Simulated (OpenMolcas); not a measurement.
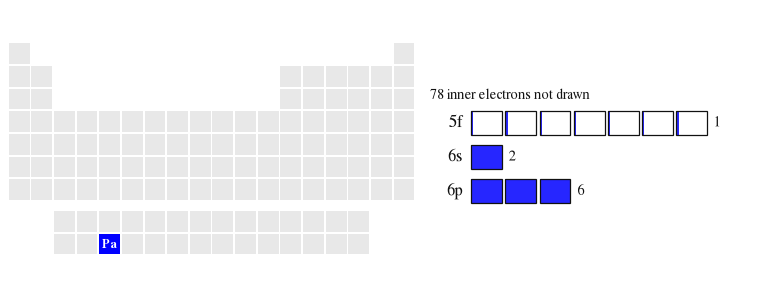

Fig. 1: Left, the place of protactinium in the periodic table; right, the outer shells of the leading configuration of the lowest level: a box for each of the 2l + 1 orbitals, shaded by the share of the shell that is filled, with the electron count at the right.

# Pa⁴⁺ complex: multiconfigurational calculation

System: Pa⁴⁺ with 6 ligands (Cl and F; tetragonal octahedron, 2.66 Å), neutralised by 6 outer point charges of +0.33 e, whose field is part of the energies.
Method: state-averaged CASSCF, active space 1 electron in the shell 5f, basis ANO-RCC-VDZP on the metal and ANO-RCC-VDZP on the ligands, DKH2 scalar Hamiltonian, spin-orbit coupling by RASSI with atomic mean-field integrals (OpenMolcas).

Input file:
```
&GATEWAY
Coord
7

Pa 0.0 0.0 0.0
Cl 2.660000 0.000000 0.000000
Cl 0.000000 2.660000 0.000000
Cl -2.660000 0.000000 0.000000
Cl 0.000000 -2.660000 0.000000
F 0.000000 0.000000 2.210460
F 0.000000 0.000000 -2.210460
Basis=Pa.ANO-RCC-VDZP,Cl.ANO-RCC-VDZP,F.ANO-RCC-VDZP
Group=XYZ
NoMove
AngMom=0.0 0.0 0.0
AMFI
RICD
XField
3 Angstrom 0
5.460000 0.000000 0.000000 0.333333
0.000000 5.460000 0.000000 0.333333
0.000000 0.000000 5.010460 0.333333
&SEWARD
&RASSCF
FileOrb=start.orb
Symmetry=2
Spin=2
nActEl=1 0 0
Inactive=44 45
Ras2=0 7
CIRoot=7 7 1
SDav=7
CIMx=300
Iter=150 100
PrWF=0.3
OrbListing=Nothing
MaxOrb=0
LevShft=1.0
>>> COPY $Project.JobIph JOB001
&RASSI
NrOfJobIphs=1 7
1 2 3 4 5 6 7
IphNames
JOB001
EJob
SpinOrbit
DIPRint=1.0
SOCoupling=1000.0
Subsets=2
Property=9
'ANGMOM' 1 'ANGMOM' 2 'ANGMOM' 3 'MLTPL  1' 1 'MLTPL  1' 2 'MLTPL  1' 3
'AMFI' 1 'AMFI' 2 'AMFI' 3
SOProperty=3
'ANGMOM' 1 'ANGMOM' 2 'ANGMOM' 3
```

The file start.orb holds starting orbitals from an earlier step. A driver script formed the levels outside the program, from RASSI's spin-orbit matrix and the active-space energies, averaged over the components of each term or state.

Hardware: 1 thread of Arm Neoverse V1, 24 GiB of memory available, shared host.

Launched with:
```bash
OMP_NUM_THREADS=1 MOLCAS_MEM=2457 MOLCAS_PROJECT=a pymolcas a.inp > a.log  # once for each step of the input, in one work folder
```

The program's output (extracts):
```
--- SEWARD ---
Basis set label: PA.ANO-RCC...8S7P5D3F1G.

      Electronic valence basis set:
      ------------------
      Associated Effective Charge  91.000000 au
      Associated Actual Charge     91.000000 au
      Nuclear Model: Point charge

      Shell  nPrim  nBasis  Cartesian Spherical Contaminant
         s      27       8        X
         p      24       7        X
         d      18       5                 X
         f      14       3                 X
         g       6       1                 X
                  Relativistic Douglas-Kroll-Hess integrals:
                    - DKH order of Hamiltonian: 2
                    - DKH order of Properties : 0
                  Atomic mean-field integrals
--- RASSCF ---
Wave function specifications:
      -----------------------------

      Number of closed shell electrons         178
      Number of electrons in active shells       1
      Max number of holes in RAS1 space          0
      Max nr of electrons in RAS3 space          0
      Number of inactive orbitals               89
      Number of active orbitals                  7
      Number of secondary orbitals              88
      Spin quantum number                      0.5
      State symmetry                             2
Orbital specifications:
      -----------------------

      Symmetry species                           1   2
                                                ag  au
      Frozen orbitals                            0   0
      Inactive orbitals                         44  45
      Active orbitals                            0   7
      RAS1 orbitals                              0   0
      RAS2 orbitals                              0   7
      RAS3 orbitals                              0   0
      Secondary orbitals                        48  40
      Deleted orbitals                           0   0
      Number of basis functions                 92  92
      Number of CSFs                             7
      Number of root(s) required                 7
      Iter CI   SX   CI       RASSCF       Energy    max ROT     max BLB   max BLB  Level Ln srch  Step   QN
          iter iter root      energy       change     param      element    value   shift minimum  type update
 Nr of preliminary CI iterations:   1
      Total energies have been shifted. Add               -29000.00 au
        1   1    9    0  -220.83082822    0.00E+00   8.29E-02   44  56 1  3.35E-01*  0.78   0.00    SX    NO
        2   1   10    0  -221.47981384   -6.49E-01* -5.12E-02   44  56 1  1.49E-01*  0.65   0.00    SX    NO
        3   1    9    0  -221.60296090   -1.23E-01* -2.20E-02   37  58 1 -6.64E-02*  0.73   0.00    SX    NO
        4   1    9    0  -221.62592635   -2.30E-02* -1.08E-02   37  58 1 -3.29E-02*  0.75   0.00    SX    NO
        5   1    9    0  -221.63241108   -6.48E-03*  1.22E-02   45  49 2  1.74E-02*  0.76   2.24    LS   YES
        6   1    9    0  -221.63530038   -2.89E-03* -3.18E-03   27  60 2 -6.68E-03*  0.77   1.10    QN   YES
        7   1    8    0  -221.63565734   -3.57E-04* -1.96E-03   27  60 2 -3.19E-03*  0.77   1.63    LS   YES
        8   1    8    0  -221.63571929   -6.19E-05* -8.05E-04   20  63 2 -2.47E-03*  0.77   1.02    QN   YES
        9   1    8    0  -221.63576714   -4.78E-05* -4.44E-04   44  56 1 -1.09E-03*  0.77   1.55    LS   YES
       10   1    7    0  -221.63577406   -6.92E-06* -3.85E-04   42  84 2  1.41E-03*  0.77   1.00    QN   YES
       11   1    7    0  -221.63578187   -7.82E-06* -1.99E-04   42  84 2  3.66E-04*  0.77   1.52    LS   YES
       12   1    7    0  -221.63578290   -1.03E-06*  1.54E-04   18  64 2  3.44E-04*  0.77   1.00    QN   YES
       13   1    6    0  -221.63578389   -9.91E-07*  7.33E-05   44  65 1 -1.35E-04*  0.77   1.48    LS   YES
       14   1    6    0  -221.63578401   -1.15E-07* -6.60E-05   37  58 1  1.31E-04*  0.77   1.00    QN   YES
       15   1    6    0  -221.63578412   -1.16E-07* -2.96E-05   39  55 1  3.76E-05   0.77   1.45    LS   YES
       16   1    5    0  -221.63578414   -1.11E-08* -1.71E-05   44  56 1  5.47E-05   0.77   0.99    QN   YES
       17   1    5    0  -221.63578415   -1.07E-08*  1.80E-05   44  56 1  2.83E-05   0.77   1.73    QN   YES
       18   1    4    0  -221.63578415   -4.06E-09   4.35E-06   39  55 1  7.88E-06   0.77   1.12    QN   YES
      Convergence after 18 iterations
       19   1    4    0  -221.63578415   -3.06E-10   4.35E-06   39  55 1  4.56E-06   0.77   1.12    QN   YES
      Natural orbitals and occupation numbers for root  1
      sym 2:   0.000000   1.000000  -0.000000   0.000000   0.000000   0.000000  -0.000000
      Natural orbitals and occupation numbers for root  2
      sym 2:  -0.000000   0.000000   1.000000  -0.000000   0.000000   0.000000   0.000000
      Natural orbitals and occupation numbers for root  3
      sym 2:   0.000000   1.000000  -0.000000   0.000000   0.000000   0.000000  -0.000000
::    RASSCF root number  1 Total energy: -29221.64775580
::    RASSCF root number  2 Total energy: -29221.64316000
::    RASSCF root number  3 Total energy: -29221.64083351
::    RASSCF root number  4 Total energy: -29221.64083351
::    RASSCF root number  5 Total energy: -29221.63006854
::    RASSCF root number  6 Total energy: -29221.63006854
::    RASSCF root number  7 Total energy: -29221.61776917
--- RASSI ---
SPIN-FREE ENERGIES:
  (Shifted by EMIN (a.u.) =     -29221.6477557967)

 SF State       Relative EMIN(au)   Rel lowest level(eV)    D:o, cm**(-1)

     1             0.0000000000        0.0000000000              0.0000
     2             0.0045958010        0.1250581150           1008.6617
     3             0.0069222888        0.1883650755           1519.2668
     4             0.0069222888        0.1883650755           1519.2668
     5             0.0176872616        0.4812949064           3881.9052
     6             0.0176872616        0.4812949064           3881.9052
     7             0.0299866235        0.8159775933           6581.3031
     Dipole printing threshold changed to   1.00000000E+00
Eigenvalues of complex Hamiltonian:
   -----------------------------------
  (Shifted by EMIN (a.u.) =     -29221.6477557967)

 SO State       Relative EMIN(au)   Rel lowest level(eV)    D:o, cm**(-1)

     1            -0.0119619487        0.0000000000              0.0000
     2            -0.0119619487        0.0000000000              0.0000
     3            -0.0058907815        0.1652048769           1332.4672
     4            -0.0058907815        0.1652048769           1332.4672
     5             0.0030533734        0.4085877290           3295.4823
     6             0.0030533734        0.4085877290           3295.4823
     7             0.0144278029        0.7181017227           5791.8810
     8             0.0144278029        0.7181017227           5791.8810
     9             0.0218550686        0.9202079193           7421.9774
    10             0.0218550686        0.9202079193           7421.9774
    11             0.0253128304        1.0142984104           8180.8684
    12             0.0253128304        1.0142984104           8180.8684
    13             0.0370051802        1.3324634582          10747.0426
    14             0.0370051802        1.3324634582          10747.0426
Weights of the five most important spin-orbit-free states for each spin-orbit state.

 SO State  Total energy (au)           Spin-free states, spin, and weights
 -------------------------------------------------------------------------------------------------------
    1        -0.011962       1 0.5  0.5497    4 0.5  0.1464    3 0.5  0.1464    2 0.5  0.1425    6 0.5  0.0075
    2        -0.011962       1 0.5  0.5497    4 0.5  0.1464    3 0.5  0.1464    2 0.5  0.1425    6 0.5  0.0075
    3        -0.005891       2 0.5  0.3830    3 0.5  0.1971    4 0.5  0.1971    5 0.5  0.1092    6 0.5  0.1092
    4        -0.005891       2 0.5  0.3830    3 0.5  0.1971    4 0.5  0.1971    5 0.5  0.1092    6 0.5  0.1092
    5         0.003053       4 0.5  0.2053    3 0.5  0.2053    6 0.5  0.1997    5 0.5  0.1997    7 0.5  0.1900
    6         0.003053       4 0.5  0.2053    3 0.5  0.2053    6 0.5  0.1997    5 0.5  0.1997    7 0.5  0.1900
    7         0.014428       1 0.5  0.4307    2 0.5  0.3173    3 0.5  0.1258    4 0.5  0.1258    6 0.5  0.0002
    8         0.014428       1 0.5  0.4307    2 0.5  0.3173    3 0.5  0.1258    4 0.5  0.1258    6 0.5  0.0002
    9         0.021855       4 0.5  0.2832    3 0.5  0.2832    6 0.5  0.1981    5 0.5  0.1981    7 0.5  0.0375
   10         0.021855       4 0.5  0.2832    3 0.5  0.2832    6 0.5  0.1981    5 0.5  0.1981    7 0.5  0.0375
   11         0.025313       5 0.5  0.3831    6 0.5  0.3831    2 0.5  0.1572    3 0.5  0.0307    4 0.5  0.0307
   12         0.025313       5 0.5  0.3831    6 0.5  0.3831    2 0.5  0.1572    3 0.5  0.0307    4 0.5  0.0307
```

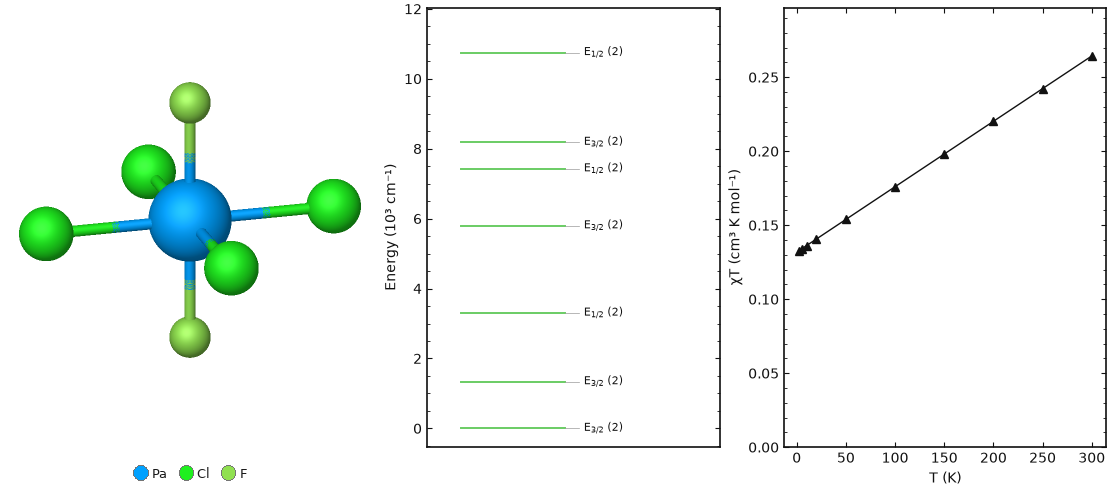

Fig. 2: Pa⁴⁺ (5f) with 6 ligands, Cl⁻ with axial F⁻, at 2.66 Å (arrangement: tetragonal octahedron, D4h), axial distortion 0.831, neutralised by outer point charges of +0.33 e, and its levels and susceptibility. Labels give the representation in O, Td, D4 or D3 as the site allows (double group for half-integer spin) where it could be assigned and, in brackets, the degeneracy; spin-free states, where drawn, share the zero of the spin-orbit levels. Powder susceptibility by Van Vleck's formula. The ground level is E₃/₂, a Kramers doublet, 100 % from states of spin multiplicity 2, effective J = 2.58, with |mJ| = 3/2 the largest share (77 %). Its principal g values are 0.76, 1.35 and 1.35, easy-plane. The next level lies at 1,330 cm⁻¹ (E₃/₂). The lowest J multiplet spreads over 3,300 cm⁻¹. χT is 0.133 cm³ K mol⁻¹ at 2 K and 0.264 at 300 K, an effective moment of 1.45 μB. The active orbitals hold 94 to 100 % metal character (Löwdin), and the Mulliken charge of the metal is +2.17.

Key numbers:

- outcome: converged
- energy of the lowest spin-free term: −29221.64776 hartree
- energy of the lowest spin-orbit level: −29221.65972 hartree
- largest spread among components of a term: 0.0 cm⁻¹
- wall time: 29 s
- peak memory: 1.3 GiB

Notes:

Limits: covalent bonds, ligand orbitals missing from the active space; distances are set from ionic radii, not optimised.
